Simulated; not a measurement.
# Puckered SnS monolayer in a perpendicular field

What dipole does a perpendicular field induce in the puckered SnS monolayer, and does the gap follow? A positive field points along +c.

Method: plane-wave DFT, PBE-D3(BJ), built-in PAW, in the first sound run; inputs show where later runs differ.

### 1. Starting point

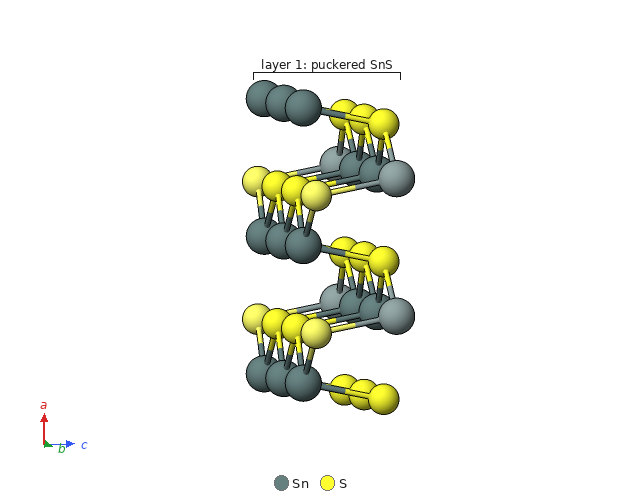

Start, viewed from the side, with the c axis across the page; tin teal, sulfur yellow. 2×2×1 cells are drawn. Some periodic images of atoms are drawn too.

The cell holds 4 atoms: 2 Sn and 2 S. Cell: a = 4.300 Å, b = 4.080 Å, c = 20.638 Å, α = 90.0°, β = 90.0°, γ = 90.0°. Vacuum lies along c.

### 2. Relaxation

The starting cell is a guess, so the in-plane lattice and the atoms are relaxed first, with the slab cut off from its images along the normal. The program lengthens the vector along the normal by itself, so c and the volume that it reports differ from the typed ones.

Contents of input.yaml:

```yaml
crystal:
  lattice:
    - [4.3, 0.0, 0.0]
    - [0.0, 4.08, 0.0]
    - [0.0, 0.0, 20.6376]
  atoms:
    - { symbol: Sn, position: [0.06, 0.0, 0.4360972206] }
    - { symbol: S, position: [0.44, 0.5, 0.4409427453] }
    - { symbol: S, position: [0.94, 0.0, 0.5590572547] }
    - { symbol: Sn, position: [0.56, 0.5, 0.5639027794] }
  periodic: [true, true, false]
kpoints:
  mp_grid: { grid: [8, 8, 1] }
hamiltonian:
  xc: pbe
  dispersion: d3bj
scf:
  occupations: { method: fermi_dirac, width: 0.05 }
  convergence: { dr2_threshold: 1.0e-09 }
relax:
  f_tol: 0.004
  max_steps: 90
  cell: {}
output:
  write_potential: true
  write_density: true
  volumetric_format: npy
```

Started as:

```bash
$ dft run input.yaml --threads 2 --pin off --max-ram 3072MiB --backend cpu --events-out ev --progress --plain --runs-dir out
```

Numbers of over 12 decimals in the logs are rounded to 6 here.

The log of the run:

```text
Warning: crystal.periodic: the lattice vector that does not repeat stood 0.000° off the slab's normal, 20.638 Å along it as the deck builds it. The run solves the slab on a vector along the normal, 29.075 Å long, with every atom where it was (on the deck's vector they left 18.00 Å outside them, and the widest stretch free of ions among them is 2.44 Å). A fractional position that the run reports is one of the run's ce [...]
Warning: relax.cell: scf.convergence.dr2_threshold = 1e-9 eV is looser than the 2.50455619835e-10 eV advised for a relaxation that steers and ends on the stress (1e-10 eV for each atom of the cell: 4, times the square of relax.cell.stress_2d_tol = 0.05 N/m over 12.6 Å (the atoms' height at the walk's start and 5 Å past either face), 3.956e-2 GPa, over a crystal's default 0.05). What an SCF threshold leaves in a stress goes as its square root, and in the free energy as the threshold itself, and one threshold admits the most on a small cell: [figures from the program's tests cut] Set scf.convergence.dr2_threshold to 2.50455619835e-10 eV or tighter. [rest of the remark cut]
crystal.periodic: the lattice vector that does not repeat stood 0.000° off the slab's normal, 20.638 Å along it as the deck builds it. The run solves the slab on a vector along the normal, 29.075 Å long, with every atom where it was (on the deck's vector they left 18.00 Å outside them, and the widest stretch free of ions among them is 2.44 Å). A fractional position that the run reports is one of the run's cell, which [...]
Engine: dft, x86_64-unknown-linux-gnu
Pseudopotentials: kind: paw
Pseudopotential: Sn, paw, valence charge 14, recommended cutoff 420 eV (normal), Sn.paw
Pseudopotential: S, paw, valence charge 6, recommended cutoff 420 eV (normal), S.paw
Functional definition: PBE
  parameter kappa = 0.804
  parameter beta = 0.066725
  exchange = pbe_x(kappa = kappa, mu = beta*pi^2/3)
  correlation = pbe_c(beta = beta)
Crystal: 4 atoms, lattice volume = 510.095 Å³
Basis set: ecut = 420 eV, 9943 PW (Γ), exchange–correlation on 60×60×400 points (8 copies of the dense FFT grid, shifted against one another)
Bands: 24, of which v1, the nominal top of the filled ones, is band 20 counted from 1 (19 counted from 0)
Symmetry: 4 space group operations
Space group: Pmn21 (ITA 31), of the structure as read, at distance tolerance 8.0e-5 Å
k-points: 25 of 64 (time reversal used)
Non-local potential: Sn, projectors of the file, l = 0: 2, l = 1: 2, l = 2: 2, l = 3: 2
Non-local potential: S, projectors of the file, l = 0: 2, l = 1: 2, l = 2: 2
PAW form: soft (Blöchl's): semilocal exchange-correlation on the pseudo side does not see the compensation charge
PAW one-centre angular grid: Sn, 590 points (default); XC on 64 Gauss nodes
PAW one-centre angular grid: S, 110 points (default); XC on 64 Gauss nodes
Initial density: superposition of atomic densities (neutral atoms: chi_scale 0, normalization atom), corrected by the library's trained network
Initial wavefunctions: pseudopotential atomic-orbital guess
Functional: x = pbe(κ = 0.804, μ = 0.219515), c = pbe(β = 0.066725)
SCF iter   1: F=—  HF=-13854.916805 eV  |F-HF|=—  |Δ(HF+E_count)|=         —  Δρ=9.78e-4  dr2=8.79e-3  ethr=1.77e-3  ⟨swp⟩=11.6  Hψ=4274  notcnv=0
preconditioner: auto → Resta (q_TF=auto, 1.785 Å⁻¹)  ε∞=1.4  [insulator: Δε(μ)=1.509 eV  Ē_g=16.168 eV  σ=0.050 eV  W_gap=1.00  n_scr=52 (ndim 8)  ℏωp=10.4 eV  f_vac=0.757  D(μ)=0.00/eV (n_scr^D=0)  ε∞_Penn≈1.4  vacuum switching on, ρ_ref=1.9e-2 e/Å³]
SCF iter   2: F=—  HF=-13854.914088 eV  |F-HF|=—  |Δ(HF+E_count)|=   2.72e-3  Δρ=4.79e-4  dr2=1.70e-3  ethr=2.20e-5  ⟨swp⟩=3.0  Hψ=1499  notcnv=0
SCF iter   3: F=—  HF=-13854.914006 eV  |F-HF|=—  |Δ(HF+E_count)|=   8.20e-5  Δρ=2.13e-4  dr2=2.79e-4  ethr=4.24e-6  ⟨swp⟩=3.4  Hψ=1322  notcnv=0
SCF iter   4: F=—  HF=-13854.914142 eV  |F-HF|=—  |Δ(HF+E_count)|=   1.36e-4  Δρ=7.92e-5  dr2=5.45e-5  ethr=6.97e-7  ⟨swp⟩=2.6  Hψ=1250  notcnv=0
SCF iter   5: F=—  HF=-13854.914220 eV  |F-HF|=—  |Δ(HF+E_count)|=   7.81e-5  Δρ=2.75e-5  dr2=4.54e-6  ethr=1.36e-7  ⟨swp⟩=3.3  Hψ=1236  notcnv=0
SCF iter   6: F=—  HF=-13854.914227 eV  |F-HF|=—  |Δ(HF+E_count)|=   6.54e-6  Δρ=8.70e-6  dr2=4.65e-7  ethr=1.14e-8  ⟨swp⟩=3.4  Hψ=1349  notcnv=0
SCF iter   7: F=—  HF=-13854.914202 eV  |F-HF|=—  |Δ(HF+E_count)|=   2.50e-5  Δρ=1.90e-6  dr2=2.48e-8  ethr=1.16e-9  ⟨swp⟩=3.5  Hψ=1359  notcnv=0
SCF iter   8: F=—  HF=-13854.914202 eV  |F-HF|=—  |Δ(HF+E_count)|=   1.00e-8  Δρ=6.49e-7  dr2=2.31e-9  ethr=6.21e-11  ⟨swp⟩=2.9  Hψ=1280  notcnv=0
SCF iter   9: F=-13854.914202 eV  HF=-13854.914202 eV  |F-HF|=5.64e-10  |Δ(HF+E_count)|=   1.35e-9  Δρ=1.21e-7  dr2=7.84e-11  ethr=2.50e-12  ⟨swp⟩=12.0  Hψ=4874  notcnv=0
SCF 1 converged in 9 iterations: F = -13854.914202 eV  dr2 = 7.84e-11
  greatest PAW one-centre occupation: 0.992 electrons in one spin orbital (limit 2), on the Sn atom at site 3 (counted from 0), in its partial waves of l = 2
relax step   1: F+E_penalty+E_count = -13854.91420162 eV  Δ(F+E_penalty+E_count) = +0.000e0 eV  max|allowed force component| = 6.266e-1 eV/Å  Δτ_max = 0.0000 Å  P = +1.928 N/m  Ω = 510.095 Å³  fix = [c, alpha, beta]  reactions: c +0.000 N/m  (9 SCF iters, accepted)
Crystal: 4 atoms, lattice volume = 511.597 Å³
Basis set: ecut = 420 eV, 9975 PW (Γ), exchange–correlation on 60×60×400 points (8 copies of the dense FFT grid, shifted against one another)
Initial density: handed on by an earlier stage of this run
Initial wavefunctions: those handed on with the density
iter 1 solved again at ethr=4.49e-4 eV; its pass at ethr=3.10e-3 eV (dr2=1.79e-1 eV) is discarded
SCF iter   1: F=—  HF=-13855.106281 eV  |F-HF|=—  |Δ(HF+E_count)|=         —  Δρ=4.58e-3  dr2=1.80e-1  ethr=4.49e-4  ⟨swp⟩=2.0  Hψ=5058  notcnv=0
preconditioner: auto → Resta (q_TF=auto, 1.784 Å⁻¹)  ε∞=1.4  [insulator: Δε(μ)=1.648 eV  Ē_g=15.841 eV  σ=0.050 eV  W_gap=1.00  n_scr=52 (ndim 8)  ℏωp=10.4 eV  f_vac=0.749  D(μ)=0.00/eV (n_scr^D=0)  ε∞_Penn≈1.4  vacuum switching on, ρ_ref=1.8e-2 e/Å³]
SCF iter   2: F=—  HF=-13855.072304 eV  |F-HF|=—  |Δ(HF+E_count)|=   3.40e-2  Δρ=2.87e-3  dr2=4.45e-2  ethr=4.49e-4  ⟨swp⟩=4.3  Hψ=1488  notcnv=0
SCF iter   3: F=—  HF=-13855.066804 eV  |F-HF|=—  |Δ(HF+E_count)|=   5.50e-3  Δρ=1.25e-3  dr2=8.25e-3  ethr=1.11e-4  ⟨swp⟩=3.9  Hψ=1370  notcnv=0
SCF iter   4: F=—  HF=-13855.066339 eV  |F-HF|=—  |Δ(HF+E_count)|=   4.65e-4  Δρ=5.21e-4  dr2=1.28e-3  ethr=2.06e-5  ⟨swp⟩=2.6  Hψ=912  notcnv=0
SCF iter   5: F=—  HF=-13855.066293 eV  |F-HF|=—  |Δ(HF+E_count)|=   4.63e-5  Δρ=1.12e-4  dr2=5.90e-5  ethr=3.20e-6  ⟨swp⟩=3.0  Hψ=1288  notcnv=0
[...]
preconditioner: auto → Resta (q_TF=auto, 1.784 Å⁻¹)  ε∞=1.4  [insulator: Δε(μ)=1.655 eV  Ē_g=15.979 eV  σ=0.050 eV  W_gap=1.00  n_scr=52 (ndim 8)  ℏωp=10.4 eV  f_vac=0.755  D(μ)=0.00/eV (n_scr^D=0)  ε∞_Penn≈1.4  vacuum switching on, ρ_ref=1.9e-2 e/Å³]
SCF iter   2: F=—  HF=-13855.083746 eV  |F-HF|=—  |Δ(HF+E_count)|=   1.24e-3  Δρ=4.45e-4  dr2=1.07e-3  ethr=1.31e-5  ⟨swp⟩=3.5  Hψ=1218  notcnv=0
SCF iter   3: F=—  HF=-13855.083583 eV  |F-HF|=—  |Δ(HF+E_count)|=   1.64e-4  Δρ=1.88e-4  dr2=2.21e-4  ethr=2.68e-6  ⟨swp⟩=3.2  Hψ=1065  notcnv=0
SCF iter   4: F=—  HF=-13855.083557 eV  |F-HF|=—  |Δ(HF+E_count)|=   2.56e-5  Δρ=4.91e-5  dr2=1.04e-5  ethr=5.52e-7  ⟨swp⟩=2.8  Hψ=908  notcnv=0
SCF iter   5: F=—  HF=-13855.083529 eV  |F-HF|=—  |Δ(HF+E_count)|=   2.84e-5  Δρ=1.43e-5  dr2=8.91e-7  ethr=2.60e-8  ⟨swp⟩=3.2  Hψ=1216  notcnv=0
SCF iter   6: F=—  HF=-13855.083506 eV  |F-HF|=—  |Δ(HF+E_count)|=   2.26e-5  Δρ=3.18e-6  dr2=4.63e-8  ethr=2.23e-9  ⟨swp⟩=3.2  Hψ=1149  notcnv=0
SCF iter   7: F=—  HF=-13855.083506 eV  |F-HF|=—  |Δ(HF+E_count)|=   1.82e-8  Δρ=6.39e-7  dr2=1.63e-9  ethr=1.16e-10  ⟨swp⟩=3.4  Hψ=1313  notcnv=0
SCF iter   8: F=-13855.083506 eV  HF=-13855.083506 eV  |F-HF|=1.13e-10  |Δ(HF+E_count)|=   1.26e-9  Δρ=1.75e-7  dr2=1.11e-10  ethr=2.50e-12  ⟨swp⟩=11.3  Hψ=4691  notcnv=0
SCF 3 converged in 8 iterations: F = -13855.083506 eV  dr2 = 1.11e-10
relax step   3: F+E_penalty+E_count = -13855.08350605 eV  Δ(F+E_penalty+E_count) = -1.717e-2 eV  max|allowed force component| = 7.097e-2 eV/Å  Δτ_max = 0.0340 Å  P = +0.044 N/m  Ω = 512.190 Å³  energy of the carried Pulay correction = -8.040e-5 eV  fix = [c, alpha, beta]  reactions: c +0.000 N/m  (8 SCF iters, accepted)
[...]
relax step   4: F+E_penalty+E_count = -13855.08536960 eV  Δ(F+E_penalty+E_count) = -1.864e-3 eV  max|allowed force component| = 3.794e-2 eV/Å  Δτ_max = 0.0157 Å  P = -0.113 N/m  Ω = 517.044 Å³  energy of the carried Pulay correction = -2.654e-4 eV  fix = [c, alpha, beta]  reactions: c +0.000 N/m  (7 SCF iters, accepted)
[...]
relax step   5: F+E_penalty+E_count = -13855.08607122 eV  Δ(F+E_penalty+E_count) = -7.016e-4 eV  max|allowed force component| = 7.689e-3 eV/Å  Δτ_max = 0.0094 Å  P = -0.047 N/m  Ω = 516.985 Å³  energy of the carried Pulay correction = -2.632e-4 eV  fix = [c, alpha, beta]  reactions: c +0.000 N/m  (7 SCF iters, accepted)
[...]
relax step   6: F+E_penalty+E_count = -13855.08632806 eV  Δ(F+E_penalty+E_count) = -2.568e-4 eV  max|allowed force component| = 6.458e-3 eV/Å  Δτ_max = 0.0043 Å  P = +0.027 N/m  Ω = 516.097 Å³  energy of the carried Pulay correction = -2.294e-4 eV  fix = [c, alpha, beta]  reactions: c +0.000 N/m  (7 SCF iters, accepted)
[...]
relax step   7: F+E_penalty+E_count = -13855.08637643 eV  Δ(F+E_penalty+E_count) = -4.838e-5 eV  max|allowed force component| = 1.092e-3 eV/Å  Δτ_max = 0.0017 Å  P = -0.005 N/m  Ω = 516.517 Å³  energy of the carried Pulay correction = -2.454e-4 eV  fix = [c, alpha, beta]  reactions: c +0.000 N/m  (6 SCF iters, accepted)
Initial wavefunctions: pseudopotential atomic-orbital guess (no wavefunctions were taken with the density)
iter 1 solved again at ethr=8.89e-7 eV; its pass at ethr=3.10e-3 eV (dr2=3.56e-4 eV) is discarded
SCF iter   1: F=—  HF=-13855.086703 eV  |F-HF|=—  |Δ(HF+E_count)|=         —  Δρ=8.08e-6  dr2=5.85e-8  ethr=8.89e-7  ⟨swp⟩=5.1  Hψ=6111  notcnv=0
eigensolver tolerance schedule: the retry pair's looser diagonalisation over-reported the residual by 6073.71 of it (diagonalisation noise at an unbounded share of the residual, at the tolerance the schedule requests for it); recorded, not acted on — ethr = c·dr2/N_el stays at c = 1.0e-1
SCF iter   2: F=—  HF=-13855.086604 eV  |F-HF|=—  |Δ(HF+E_count)|=   9.87e-5  Δρ=3.75e-6  dr2=2.05e-8  ethr=1.46e-10  ⟨swp⟩=5.1  Hψ=2275  notcnv=0
SCF iter   3: F=—  HF=-13855.086605 eV  |F-HF|=—  |Δ(HF+E_count)|=   9.89e-7  Δρ=1.92e-6  dr2=3.17e-9  ethr=5.12e-11  ⟨swp⟩=3.0  Hψ=1238  notcnv=0
SCF iter   4: F=—  HF=-13855.086605 eV  |F-HF|=—  |Δ(HF+E_count)|=   5.41e-7  Δρ=6.01e-7  dr2=1.13e-9  ethr=2.50e-12  ⟨swp⟩=16.0  Hψ=5531  notcnv=0
SCF iter   5: F=-13855.086606 eV  HF=-13855.086606 eV  |F-HF|=6.14e-9  |Δ(HF+E_count)|=   9.95e-8  Δρ=1.15e-7  dr2=2.52e-11  ethr=2.50e-12  ⟨swp⟩=10.1  Hψ=3944  notcnv=0
SCF 8 converged in 5 iterations: F = -13855.086606 eV  dr2 = 2.52e-11
  greatest PAW one-centre occupation: 0.992 electrons in one spin orbital (limit 2), on the Sn atom at site 0 (counted from 0), in its partial waves of l = 2
relax step   8: F+E_penalty+E_count = -13855.08660558 eV  Δ(F+E_penalty+E_count) = -2.291e-4 eV  max|allowed force component| = 1.216e-3 eV/Å  Δτ_max = 0.0000 Å  P = -0.007 N/m  Ω = 516.517 Å³  fix = [c, alpha, beta]  reactions: c +0.000 N/m  stress off target by 1.55e-2 N/m on what of the cell is left free  SCF on the basis re-selected at this cell (its energy is not comparable with the rows above)  (5 SCF iters)
basis re-selected at this cell: Δ(F+E_penalty+E_count) = -2.291e-4 eV, ΔP = -0.002 N/m vs the last step (what re-selecting the basis moved, of the pressure what is left beyond the Pulay correction that the steps carried, after the strain that the cell walked since its last selection, with what the two solves' SCF thresholds leave and, on support functions, any second-order correction that the steps lacked; it is no m [...]
SCF converged after 5 iterations
Free energy (F): -13855.086606 eV
Harris-Foulkes:  -13855.086606 eV  (|F-HF|=6.14e-9)
Internal energy: -13855.086606 eV  (E = F + TS)
E sigma→0 (E₀):  -13855.086606 eV
Fermi energy:    -3.887705 eV
--- Per-component energies (eV) ---
  E_band       = -702.829593
  E_kinetic    = 581.942628
  E_local      = -47921.472624  (includes V_loc(G=0)·N_el)
  E_nonlocal   = -8.444564
  E_hartree    = 23861.005006
  E_xc         = -959.227145
  E_vxc        = -365.852560  (∫ρ·V_xc dr)
  E_paw        = -9467.456802  (= ΣΔE_a)
  E_vpaw       = -711.012961  (= ΣTr[D̂ρ^β])
  E_aug_tail   = 0.000002  (compensation charges beyond the density's cutoff)
  E_ewald      = 20059.464205
  E_disp       = -0.897312  (pairwise vdW)
  E_smearing   = -0.000000  (= −TS)
  E_closure    = 0.000000  (closes the sum)
  Σ components = -13855.086606   (vs F -13855.086606, Δ=0.00e0)
--- Forces (eV/Å), atoms counted from 1 ---
  atom   1  Sn    -0.00028416    -0.00000000     0.00121609
  atom   2  S      0.00028442     0.00000000     0.00017744
  atom   3  S      0.00028442     0.00000000    -0.00017744
  atom   4  Sn    -0.00028416    -0.00000000    -0.00121609
  max |Σ_I F_I| component: 5.28e-7 eV/Å
--- 2D stress c σ (N/m, compression-positive) ---
        0.001831       0.000000       0.000000
        0.000000      -0.015524       0.000000
        0.000000       0.000000       0.000000
  P = ½ c Tr σ = -0.0068 N/m
--- Band table (eV; the first three rows and the last of 25) ---
  k-point 0: bands = [... 16 lower, -7.5522, -6.2669, -6.1789, -4.7329, -2.9409, -1.3997, -0.9966, -0.7247]
  k-point 1: bands = [... 16 lower, -7.4314, -6.2483, -5.9445, -4.8295, -2.8046, -1.2475, -1.0836, -0.9430]
  k-point 2: bands = [... 16 lower, -7.1122, -6.2000, -5.4894, -5.1074, -2.4112, -2.3295, -1.2975, -1.0369]
  k-point 24: bands = [... 16 lower, -7.7730, -7.7730, -5.9848, -5.9848, -1.1741, -1.1741, -0.3804, -0.3804]
  the weakly bound empty levels are not read free of the cell's end (no_gap_told)
--- Relaxed structure (7 steps of the walk, 7 accepted, 1 SCFs on fresh bases) ---
  F+E_penalty+E_count = -13855.08660558 eV   max|allowed force component| = 1.216e-3 eV/Å   (the final SCF, on the basis selected at the relaxed cell)
  cell:  # Å, volume = 516.5167 Å³
    - [4.380845, 0.0, 0.0]
    - [0.0, 4.055121, 0.0]
    - [0.0, 0.0, 29.075200]
  atoms:
    - { symbol: Sn, position: [0.049194, 0, 0.304206] }
    - { symbol: S, position: [0.450806, 0.500000, 0.317572] }
    - { symbol: S, position: [0.950806, 0, 0.392228] }
    - { symbol: Sn, position: [0.549194, 0.500000, 0.405595] }
```

Elapsed: 4.8 min, on 2 threads of AMD EPYC 7R43, shared host; peak memory 0.75 GiB; 9.2 min of CPU time.

Relaxation path:

| step | energy less that of the first step (eV) | largest force component (eV/Å) | volume (Å³) |
| --- | --- | --- | --- |
| 1 | 0.0000 | 0.6266 | 510.10 |
| 2 | -0.1521 | 0.2819 | 511.60 |
| 3 | -0.1693 | 0.0710 | 512.19 |
| 4 | -0.1712 | 0.0379 | 517.04 |
| 5 | -0.1719 | 0.0077 | 516.98 |
| 6 | -0.1721 | 0.0065 | 516.10 |
| 7 | -0.1722 | 0.0011 | 516.52 |
| 8* | -0.1724 | 0.0012 | 516.52 |

Relaxation steps marked * repeat the geometry before them on a plane-wave basis chosen anew for their cell, so energy and pressure can jump there.

Forces are held to the 4 operations that the run works with; a distortion that breaks them can't arise in this run.

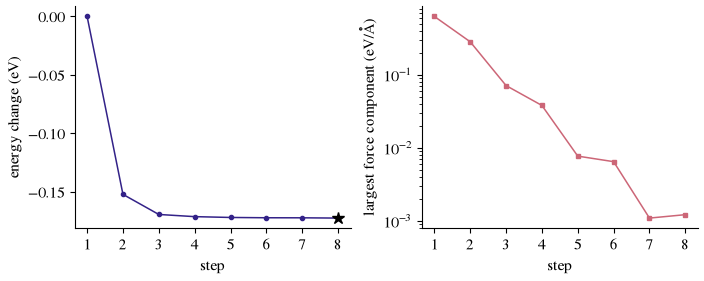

Energy and largest force along the relaxation. Stars mark steps on a basis chosen anew.

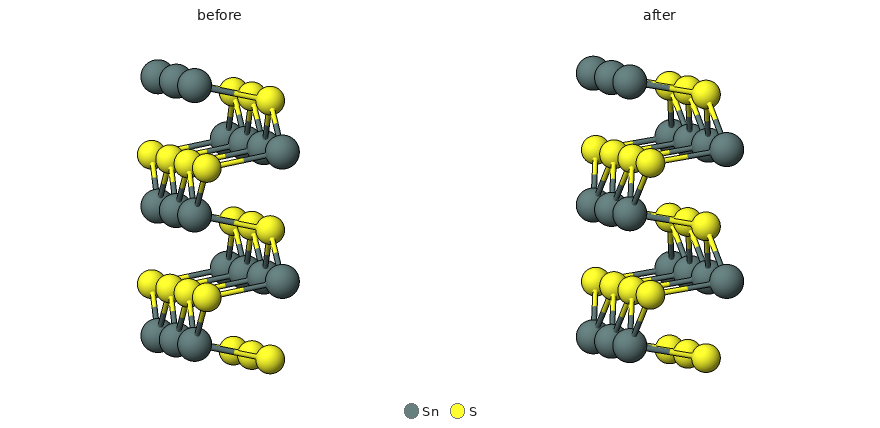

The structure before and after the relaxation, drawn at the same scale.

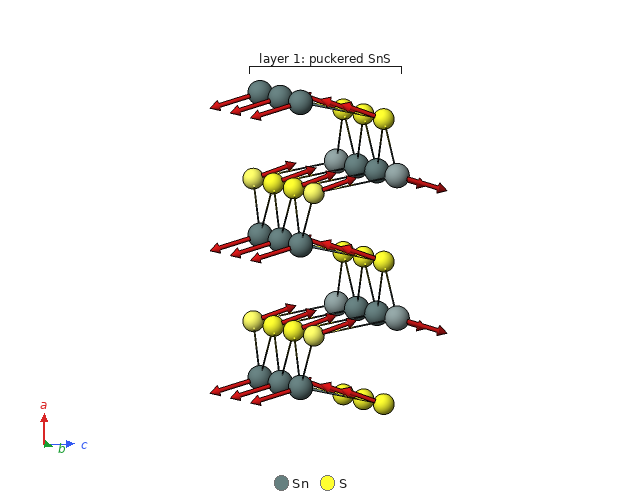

Displacements in the relaxation, exaggerated, measured against the changing cell; the longest in the cell stands for 0.16 Å. 2×2×1 cells are drawn. Some periodic images of atoms are drawn too.

| cell as run | before | after | change |
| --- | --- | --- | --- |
| a (Å) | 4.300 | 4.381 | +1.9 % |
| b (Å) | 4.080 | 4.055 | -0.6 % |

The atoms that moved most (Å, along periodic axes as changes of fractional coordinates times the final cell, across vacuum about the mean position):

| atom | dx | dy | dz | length |
| --- | --- | --- | --- | --- |
| Sn4 | -0.047 | 0.000 | 0.155 | 0.162 |
| Sn1 | -0.047 | 0.000 | -0.155 | 0.162 |
| S3 | 0.047 | 0.000 | -0.133 | 0.142 |
| S2 | 0.047 | 0.000 | 0.133 | 0.142 |

The relaxed structure:

```cif
data_structure
_symmetry_space_group_name_H-M 'P 1'
_symmetry_Int_Tables_number 1
_cell_length_a 4.3808
_cell_length_b 4.0551
_cell_length_c 29.0752
_cell_angle_alpha 90.000
_cell_angle_beta 90.000
_cell_angle_gamma 90.000
_cell_volume 516.52
loop_
_atom_site_label
_atom_site_type_symbol
_atom_site_fract_x
_atom_site_fract_y
_atom_site_fract_z
_atom_site_occupancy
Sn1 Sn 0.04919 0.00000 0.30421 1
S2 S 0.45081 0.50000 0.31757 1
S3 S 0.95081 0.00000 0.39223 1
Sn4 Sn 0.54919 0.50000 0.40560 1
```

The lattice constant a goes from 4.300 to 4.381 Å.

(Part 1 of 3 ends here.)

[Logs are printed without paths, hosts, clocks, repeated set-up lines and the standing remarks that a program may print on its own settings, such as how far it seeks lower states.]

[Hosts, paths, dates, database ids (printed as entryN), source tags and the programs' standing remarks are cut or masked in the printed files.]

[Maps of the electrostatic potential energy from the program leave out the sawtooth potential of an applied field or a dipole correction, so their vacuum need not be flat; planar profiles and work functions include it.]
